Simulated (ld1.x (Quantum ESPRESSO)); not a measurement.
**Br: generating and testing a TM potential**

Aim: build the potential from the settings below, then test how well it stands in for the atom: other configurations, scattering, ghost states and the plane-wave cutoff that it needs.

Program: ld1.x (Quantum ESPRESSO) 7.5. Reference atom: LDA (PW92), scalar-relativistic, spherical and spin-unpolarised. All values are calculated.

## (1) Settings

The settings as typed:

| Item | Value |
| --- | --- |
| element | bromine (Br, Z = 35) |
| type | norm-conserving Troullier–Martins (Kleinman–Bylander form) |
| frozen core | [Ar] 3d10 |
| valence charge | 7 |
| reference configuration | 4s2 4p4.5 (charge +0.5) |
| partial waves | 4p (bound): rc 1.80 bohr; 4d channel at 0.05 Ry: rc 1.45 bohr; 4s (bound): rc 1.45 bohr |
| local potential | the s channel |
| core correction | Bessel-smoothed model core inside 1.30 bohr |

An earlier all-electron run gives the scale for the radii.

All-electron outer shells of the reference configuration (LDA (PW92), scalar-relativistic, ld1.x):

```csv
shell,level (eV),outermost node (bohr),outermost maximum (bohr)
3d,-72.37,–,0.43
4s,-25.28,0.67,1.41
4p,-12.65,0.70,1.64
4d,-0.69,0.81,4.51
```

## (2) Generation

Input file Br.in:

```
 &input
   title='Br', zed=35., rel=1, dft='PW', iswitch=3,
   config='[Ar] 3d10 4s2 4p4.5 4d-2',
   nld=3, rlderiv=1.95, eminld=-4.0, emaxld=5.0, deld=0.02
 /
 &inputp
   pseudotype=2, tm=.true., lloc=0,
   nlcc=.true., new_core_ps=.true., rcore=1.30,
   file_pseudopw='Br.UPF', file_wfcaegen='ae.wfc', file_wfcncgen='nc.wfc', file_beta='beta', file_chi='chi'
 /
3
4P  2  1   4.50   0.00  1.80  1.80  0.0
4D  3  2  -2.00   0.05  1.45  1.45  0.0
4S  1  0   2.00   0.00  1.45  1.45  0.0
 &test
   configts(1)='4s2 4p4.5'
 /
```

On the command line:

```console
ld1.x < Br.in > Br.out
```

The output, Br.out (without the banner and most projector matrices):

```text
     Program LD1 v.7.5
     --------------------------- All-electron run ----------------------------

     Br
     scalar relativistic calculation

     atomic number is 35.00
     dft =PW   lsd =0 sic =0 latt =0  beta=0.20 tr2=1.0E-14
     Exchange-correlation= PW
                           (   1   4   0   0   0   0   0)
     mesh =1213 r(mesh) =  98.95369 a.u. xmin = -7.00 dx = 0.01250
     1 Ry =  13.60569312 eV, c = 137.03599908

     n l     nl                  e(Ry)          e(Ha)          e(eV)
     1 0     1S 1( 2.00)      -977.6320      -488.8160    -13301.3614
     2 0     2S 1( 2.00)      -127.5893       -63.7947     -1735.9415
     2 1     2P 1( 6.00)      -112.6922       -56.3461     -1533.2549
     3 0     3S 1( 2.00)       -17.8285        -8.9143      -242.5697
     3 1     3P 1( 6.00)       -13.1255        -6.5628      -178.5822
     3 2     3D 1(10.00)        -5.3188        -2.6594       -72.3660
     4 0     4S 1( 2.00)        -1.8583        -0.9291       -25.2829
     4 1     4P 1( 4.50)        -0.9299        -0.4649       -12.6515

     final scf error:  5.3E-15 reached in  29 iterations

     Etot =   -5205.852443 Ry,   -2602.926222 Ha,  -70829.230783 eV

     Ekin =    5316.685477 Ry,    2658.342738 Ha,   72337.191030 eV
     Encl =  -12546.693204 Ry,   -6273.346602 Ha, -170706.457447 eV
     Eh   =    2201.321756 Ry,    1100.660878 Ha,   29950.508279 eV
     Exc  =    -177.166472 Ry,     -88.583236 Ha,   -2410.472646 eV

     normalization and overlap integrals

     s(1S/1S) =  1.000000  <r> =   0.0428  <r2> =    0.0025  r(max) =   0.0279
     s(2S/2S) =  1.000000  <r> =   0.1898  <r2> =    0.0425  r(max) =   0.1604
     s(2P/2P) =  1.000000  <r> =   0.1656  <r2> =    0.0336  r(max) =   0.1280
     s(3S/3S) =  1.000000  <r> =   0.5526  <r2> =    0.3514  r(max) =   0.4817
     s(3P/3P) =  1.000000  <r> =   0.5649  <r2> =    0.3741  r(max) =   0.4817
     s(3D/3D) =  1.000000  <r> =   0.5907  <r2> =    0.4331  r(max) =   0.4305
     s(4S/4S) =  1.000000  <r> =   1.6502  <r2> =    3.1204  r(max) =   1.4115
     s(4P/4P) =  1.000000  <r> =   2.0243  <r2> =    4.7876  r(max) =   1.6399

     ------------------------ End of All-electron run ------------------------

     --------------------- Generating NC pseudopotential ---------------------

      Generating local pot.: lloc=0, matching radius rcloc =   1.4500

      Computing core charge for nlcc:

       r > 1.31 : true rho core
      Core charge pseudized with two Bessel functions
      Integrated core pseudo-charge :   6.23

      Wfc   4P  rcut= 1.812  Using Troullier-Martins method

      Wfc   4D  rcut= 1.447  Using Troullier-Martins method

     ------------------- End of pseudopotential generation -------------------

     [... the all-electron block is printed once more ...]


     Computing logarithmic derivative in   1.94142
     Computing logarithmic derivative in   1.94142
     Computing the partial wave expansion
       no projector for channel:   0
     R is outside the sphere for l=    1 j= 0.00
     R is outside the sphere for l=    2 j= 0.00

     ---------------------- Testing the pseudopotential ----------------------

     Br
     scalar relativistic calculation

     atomic number is 35.00   valence charge is  7.00
     dft =PW   lsd =0 sic =0 latt =0  beta=0.20 tr2=1.0E-14
     mesh =1213 r(mesh) =  98.95369 xmin = -7.00 dx = 0.01250

     n l     nl             e AE (Ry)        e PS (Ry)    De AE-PS (Ry)
     1 0     4S   1( 2.00)       -1.85826       -1.85827        0.00002
     2 1     4P   1( 4.50)       -0.92987       -0.92988        0.00000

     eps = 8.7E-16  iter =  6

     Etot =   -5205.852443 Ry,   -2602.926222 Ha,  -70829.230783 eV
     Etotps =   -37.122658 Ry,     -18.561329 Ha,    -505.079489 eV

     Ekin =       8.308579 Ry,       4.154290 Ha,     113.043982 eV
     Encl =     -49.275762 Ry,     -24.637881 Ha,    -670.430902 eV
     Ehrt =      19.966018 Ry,       9.983009 Ha,     271.651516 eV
     Ecxc =     -16.092525 Ry,      -8.046262 Ha,    -218.949953 eV
     (Ecc =     -10.351341 Ry,      -5.175671 Ha,    -140.837174 eV)
     Epseu=      -0.028968 Ry,      -0.014484 Ha,      -0.394132 eV

     ---------------------- End of pseudopotential test ----------------------
```

Wall time 2.1 s (1 thread of Intel Xeon Platinum 8488C, shared host). This counts the later configuration tests of the new file too.

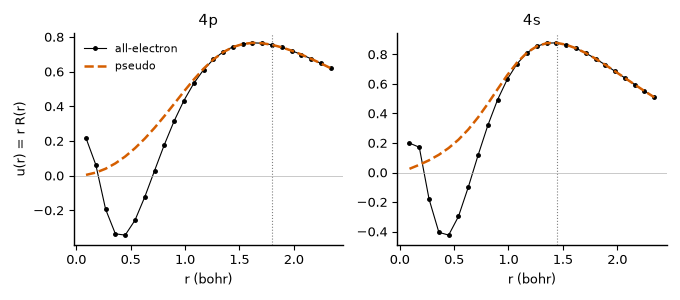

Bound waves of the atom and their pseudo partners (4p, 4s), with the matching radii dotted. The curves join 26 sampled radii, too few to resolve the innermost nodes.

[end of part 1 of 2]
